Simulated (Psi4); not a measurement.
# C5H12O2 (diethoxymethane) at HF/def2-TZVP (density fitting)

What is the vertical ionisation energy of C5H12O2 (diethoxymethane) at HF/def2-TZVP (density fitting)? Input form: a Python script.

The results are computed with Psi4 1.11.

## Step 1: The system as given

The species is C5H12O2 (19 atoms), meant as a singlet with charge 0. As SMILES, `CCOCOCC`. The shape is that of a PBE0-D4/def2-TZVP optimisation. This is one conformer, not always the lowest.

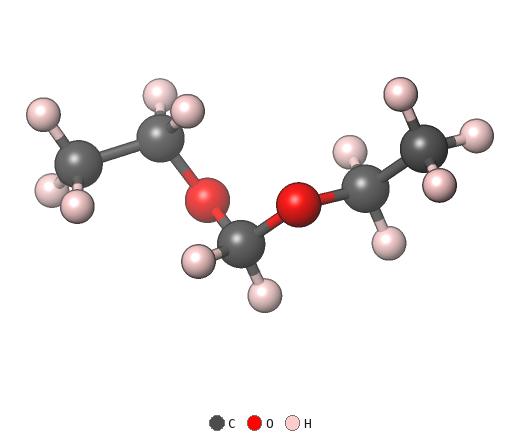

Viewed from a chosen angle; carbon dark grey, oxygen red, hydrogen pink.

## Step 2: Energy and forces at HF/def2-TZVP (density fitting)

The input, c5h12o2.py:

```python
import psi4

psi4.set_memory(2200000000)
psi4.set_num_threads(1)
psi4.core.set_output_file('run.log', False)

geom = psi4.geometry("""
0 1
C
C 1 1.513564
O 2 1.419206 1 112.26106
C 3 1.39321 2 114.10557 1 -84.85695
O 4 1.391601 3 113.6586 2 -69.92407
C 5 1.415113 4 113.64008 3 -67.09587
C 6 1.506388 5 108.48451 4 -178.15509
H 1 1.092445 2 111.71956 3 63.24055
H 1 1.091766 8 108.27022 2 121.93546
H 1 1.093003 9 108.44155 8 -116.4493
H 2 1.095734 3 109.79996 4 39.28429
H 2 1.092572 11 107.45088 3 -114.54562
H 4 1.097419 5 110.89036 6 51.36444
H 4 1.095999 13 109.92534 3 120.50086
H 6 1.100347 5 109.24378 4 -57.292
H 6 1.095979 15 107.35436 5 -119.30151
H 7 1.091846 6 110.60975 16 60.32425
H 7 1.091746 17 108.25263 6 -121.53315
H 7 1.0922 18 108.50259 17 117.36761
symmetry c1
""")

psi4.set_options(dict(puream=True, e_convergence=1e-09, d_convergence=1e-08, scf_type='df'))

result = psi4.gradient("hf/def2-TZVP")
print('gradient / Eh bohr^-1')
print(result.np.round(6))
```

On the command line:

```console
$ python c5h12o2.py
```

run.log:

```text
[...]
  Running in c1 symmetry.
[...]
  Nuclear repulsion =  333.830944444341299
[...]
  Multiplicity = 1
[...]
  Nalpha       = 29
  Nbeta        = 29
[...]
    Number of basis functions: 289
[...]
   @DF-RHF iter   1:  -345.95134858277419   -6.07058e-01   2.12036e-03 ADIIS/DIIS
[...]
   @DF-RHF iter  11:  -346.16984663461091   -1.28694e-10   8.12267e-09 DIIS
[...]
  @DF-RHF Final Energy:  -346.16984663461091
   => Energetics <=
    Nuclear Repulsion Energy =            333.8309444443412985
    One-Electron Energy =               -1133.8137343227617748
    Two-Electron Energy =                 453.8129432438095705
    Total Energy =                       -346.1698466346109058
[...]
 Multipole Moments:
 ------------------------------------------------------------------------------------
     Multipole            Electronic (a.u.)      Nuclear  (a.u.)        Total (a.u.)
 ------------------------------------------------------------------------------------
 L = 1.  Multiply by 2.5417464519 to convert [e a0] to [Debye]
 Dipole X            :          0.4975051           -0.4875325            0.0099727
 Dipole Y            :         -2.0829747            2.1794556            0.0964809
 Dipole Z            :         -0.3419188            0.3426037            0.0006849
 Magnitude           :                                                    0.0969973
[...]
  -Total Gradient:
     Atom            X                  Y                   Z
    ------   -----------------  -----------------  -----------------
       1        0.000011770386     0.000271221685     0.007854541690
       2       -0.002905928178    -0.000593282947    -0.010567408841
       3        0.015152712896    -0.007120632897     0.003956660262
       4        0.000947039878     0.002618252072     0.001062481546
       5       -0.014865374801     0.008414180197    -0.002228725404
       6       -0.004258187961     0.002926645483     0.005387163718
       7        0.005323540761    -0.003525316972    -0.005405972578
       8       -0.005157268730    -0.002539218121    -0.001790751756
       9        0.004437763867    -0.002837638974    -0.001817854385
      10        0.000080231349     0.004929164379    -0.002156146662
      11       -0.006292112427     0.004186661770     0.003217951583
      12        0.005726600467     0.002845557362     0.002859484482
[...]
```

Standard output:

```text
gradient / Eh bohr^-1
[[ 1.2000e-05  2.7100e-04  7.8550e-03]
 [-2.9060e-03 -5.9300e-04 -1.0567e-02]
 [ 1.5153e-02 -7.1210e-03  3.9570e-03]
 [ 9.4700e-04  2.6180e-03  1.0620e-03]
 [-1.4865e-02  8.4140e-03 -2.2290e-03]
 [-4.2580e-03  2.9270e-03  5.3870e-03]
 [ 5.3240e-03 -3.5250e-03 -5.4060e-03]
 [-5.1570e-03 -2.5390e-03 -1.7910e-03]
 [ 4.4380e-03 -2.8380e-03 -1.8180e-03]
 [ 8.0000e-05  4.9290e-03 -2.1560e-03]
 [-6.2920e-03  4.1870e-03  3.2180e-03]
 [ 5.7270e-03  2.8460e-03  2.8590e-03]
 [ 2.8550e-03 -8.6190e-03  1.7900e-03]
 [-5.9040e-03  1.4460e-03 -7.4900e-03]
 [ 9.7100e-04 -7.7050e-03  1.2660e-03]
 [ 7.6220e-03  2.7630e-03  9.1200e-04]
 [-2.0200e-04  5.5150e-03 -9.8800e-04]
 [-5.1410e-03 -2.2480e-03 -6.6200e-04]
 [ 1.5990e-03 -7.2800e-04  4.8000e-03]]
```

Wall time 23 s (1 thread of Intel Xeon Platinum 8259CL at 2.50GHz (Skylake/Cascade Lake), shared host); peak memory 0.81 GiB.

## Step 3: The doublet cation at the same level

The input, run.py:

```python
import psi4

psi4.set_memory(2200000000)
psi4.set_num_threads(1)
psi4.core.set_output_file('run.log', False)

mol = psi4.geometry("""
1 2
C     -2.936020     0.239340    -0.731640
C     -1.557780    -0.367540    -0.883390
O     -1.022920    -0.803800     0.356670
C     -0.381390     0.196970     1.083260
O      0.818710     0.616160     0.517050
C      1.830900    -0.372610     0.535750
C      3.083750     0.215130    -0.059340
H     -2.915160     1.140740    -0.114810
H     -3.620310    -0.475370    -0.270240
H     -3.335300     0.518070    -1.710180
H     -0.866180     0.337100    -1.358580
H     -1.604530    -1.257450    -1.515520
H     -0.215620    -0.229180     2.080880
H     -0.997400     1.100170     1.160560
H      2.005080    -0.693710     1.573690
H      1.505610    -1.253850    -0.028850
H      2.910470     0.523740    -1.092230
H      3.409140     1.088900     0.508600
H      3.888940    -0.522780    -0.051670
symmetry c1
""")

options = {'reference': 'uhf', 'puream': True, 'e_convergence': 1e-09, 'd_convergence': 1e-08, 'scf_type': 'df', 'maxiter': 100}
psi4.set_options(options)

energy_value, wavefunction = psi4.gradient('hf/def2-TZVP', molecule=mol, return_wfn=True)
psi4.oeprop(wavefunction, 'QUADRUPOLE', 'MULLIKEN_CHARGES', 'MAYER_INDICES', title='HF')
print('gradient / Eh bohr^-1')
print(energy_value.np.round(6))
print(f'energy = {wavefunction.energy():.10f} Eh')
```

On the command line:

```console
$ python run.py
```

run.log:

```text
[...]
  Running in c1 symmetry.
[...]
  Nuclear repulsion =  333.830921859183434
[...]
  Multiplicity = 2
[...]
  Nalpha       = 29
  Nbeta        = 28
[...]
    Number of basis functions: 289
[...]
   @DF-UHF iter   1:  -345.57825319473460   -2.33964e-01   2.01190e-03 DIIS/ADIIS
[...]
   @DF-UHF iter  21:  -345.84026026768993   -6.08225e-11   8.29941e-09 DIIS
[...]
   @S^2 Observed:                7.633254313E-01
[...]
  @DF-UHF Final Energy:  -345.84026026768993
   => Energetics <=
    Nuclear Repulsion Energy =            333.8309218591834338
    One-Electron Energy =               -1120.9968237345788111
    Two-Electron Energy =                 441.3256416077053927
    Total Energy =                       -345.8402602676899278
  UHF NO Occupations:
  HONO-2 :   27  A 1.9977621
  HONO-1 :   28  A 1.9977138
  HONO-0 :   29  A 1.0000000
  LUNO+0 :   30  A 0.0022862
  LUNO+1 :   31  A 0.0022379
[...]
  -Total Gradient:
     Atom            X                  Y                   Z
    ------   -----------------  -----------------  -----------------
       1        0.006562901354    -0.003177141031    -0.002478448071
       2        0.007249845083     0.002588168090     0.021600152247
       3       -0.037857825077    -0.029261033670    -0.015496448556
       4        0.100381376551     0.022709534363    -0.026240778310
       5       -0.023789087129     0.007450077655     0.005399660610
       6       -0.048039804911     0.023795301376     0.008197735497
       7       -0.008697991490    -0.009771684955     0.006338979776
       8        0.001225916235     0.004199419268     0.003622186442
       9       -0.004358692840    -0.003909805216     0.003034444167
      10       -0.003686792682     0.002246356272    -0.005884981032
      11        0.004617742572     0.004420010857    -0.001818089382
      12       -0.001618771295    -0.006695935440    -0.006327538647
[...]
 Multipole Moments:
 ------------------------------------------------------------------------------------
     Multipole            Electronic (a.u.)      Nuclear  (a.u.)        Total (a.u.)
 ------------------------------------------------------------------------------------
 L = 1.  Multiply by 2.5417464519 to convert [e a0] to [Debye]
 Dipole X            :          0.8426121            0.4376083            1.2802204
 Dipole Y            :         -0.3759853            0.6678829            0.2918976
 Dipole Z            :          2.6612847           -2.1136517            0.5476330
 Magnitude           :                                                    1.4226983
 L = 2.  Multiply by 1.3450342976 to convert [e a0^2] to [Debye ang]
 Quadrupole XX       :       -861.6451834          845.0266341          -16.6185494
 Quadrupole XY       :        -25.0750493           23.2229408           -1.8521085
[...]
```

The script printed:

```text
gradient / Eh bohr^-1
[[ 0.006563 -0.003177 -0.002478]
 [ 0.00725   0.002588  0.0216  ]
 [-0.037858 -0.029261 -0.015496]
 [ 0.100381  0.02271  -0.026241]
 [-0.023789  0.00745   0.0054  ]
 [-0.04804   0.023795  0.008198]
 [-0.008698 -0.009772  0.006339]
 [ 0.001226  0.004199  0.003622]
 [-0.004359 -0.00391   0.003034]
 [-0.003687  0.002246 -0.005885]
 [ 0.004618  0.00442  -0.001818]
 [-0.001619 -0.006696 -0.006328]
 [-0.010371 -0.009372  0.010797]
 [-0.009465  0.008335  0.001915]
 [ 0.012205 -0.008083  0.00664 ]
 [ 0.009554 -0.010519 -0.005545]
 [-0.001857  0.002711 -0.005566]
 [ 0.000788  0.005787  0.002905]
 [ 0.007159 -0.003452 -0.001093]]
energy = -345.8402602677 Eh
```

It took 38 s on 1 thread of Intel Xeon Platinum 8259CL at 2.50GHz (Skylake/Cascade Lake), shared host; peak memory 0.81 GiB.

## Step 4: Outcome

At HF/def2-TZVP (density fitting):

```
                                          quantity          value
                     singlet C5H12O2: total energy  -346.16985 Eh
                    singlet C5H12O2: dipole moment         0.25 D
                      singlet C5H12O2: HOMO energy      -11.76 eV
                      singlet C5H12O2: LUMO energy        3.87 eV
                    singlet C5H12O2: HOMO–LUMO gap       15.63 eV
         singlet C5H12O2: largest force on an atom     0.886 eV/Å
                      doublet cation: total energy  -345.84026 Eh
doublet cation: HOMO energy (highest over α and β)      -16.86 eV
 doublet cation: LUMO energy (lowest over α and β)       -6.09 eV
                              doublet cation: ⟨S²⟩          0.763
          doublet cation: largest force on an atom     5.462 eV/Å
vertical ionisation energy (to the doublet cation)       8.969 eV
```

In words: Removing an electron at fixed nuclei costs 8.97 eV (207 kcal/mol). The largest force (singlet C5H12O2) is 0.89 eV/Å: the shape isn't a stationary point for this species at this level. −ε(HOMO) before ionisation, 11.76 eV, is 2.79 eV above this ionisation energy. Mulliken charges (doublet cation) run from -0.36 on O3 to +0.22 on H16; they depend strongly on the basis.
